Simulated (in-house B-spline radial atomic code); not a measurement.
System: Co³⁺ (Z = 27, 24 electrons), configuration [Ar] 3d6 (high spin). All runs are non-relativistic, spin-polarised and spherical, computed with an in-house B-spline radial code. Hartree-Fock is the average over the configuration. Wanted, and plotted below: the eigenvalue (eV) of the 3d down orbital by 5 methods.

The deepest is Hartree-Fock (−52.1) and the shallowest M06-L (−41.5), a spread of 10.7 eV. In order (eV): Hartree-Fock (−52.1), LDA (VWN5) (−43.1), PBE (−42.7), OLYP (−42.6), M06-L (−41.5). On the whole, exact exchange removes self-interaction and deepens occupied levels.

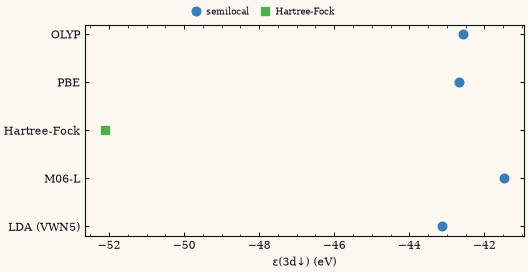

Run times: 5 timed runs behind this took 0.14 to 0.37 s of wall time each (median 0.23 s), on one thread (processor not recorded).
